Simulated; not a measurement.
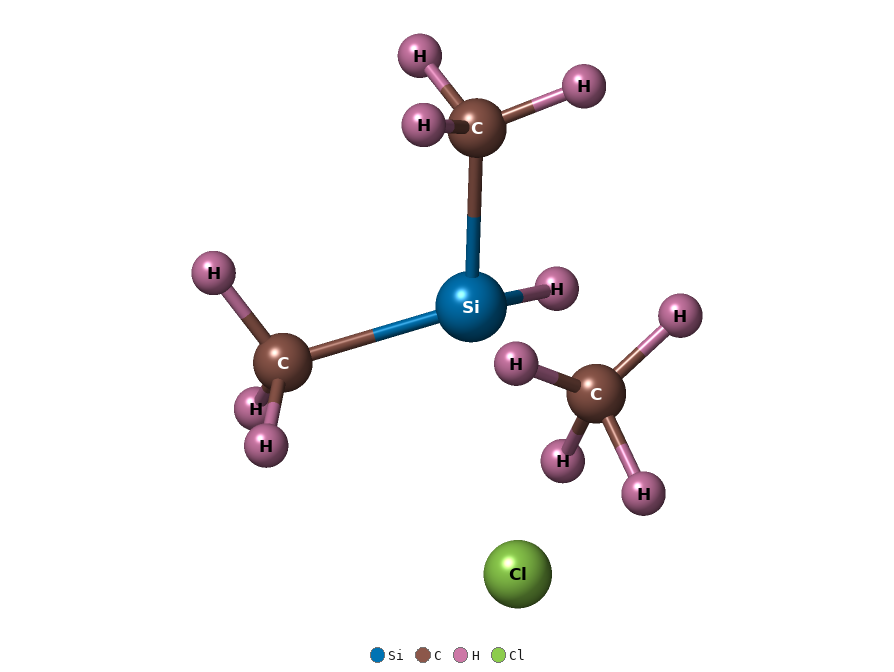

Sticks follow a distance rule. Harmonic vibrations computed with RKS PBE0-D4/def2-TZVP at a stationary point of the same level.

Is this a minimum or a saddle point?

Answer. A first-order saddle point: one imaginary frequency, 388i cm⁻¹.

List the wavenumbers.

Answer. 42 modes: 388i, 92, 133, 190, 203, 241, 249, 270, 275, 335, 382, 600, 655, 670, 709, 719, 783, 827, 863, 931, 1125, 1264, 1276, 1282, 1345, 1414, 1433, 1435, 1441, 1452, 1460, 1732, 2287, 3035, 3055, 3060, 3114, 3141, 3143, 3154, 3163, 3210 cm⁻¹.

Time and hardware: the PBE0-D4/def2-TZVP vibrational analysis behind this (16 atoms in its input) took 8.3 min (wall time) on 8 threads of Intel Xeon at 2.5 GHz. The host was shared, so the time is rough. The program was a development build.
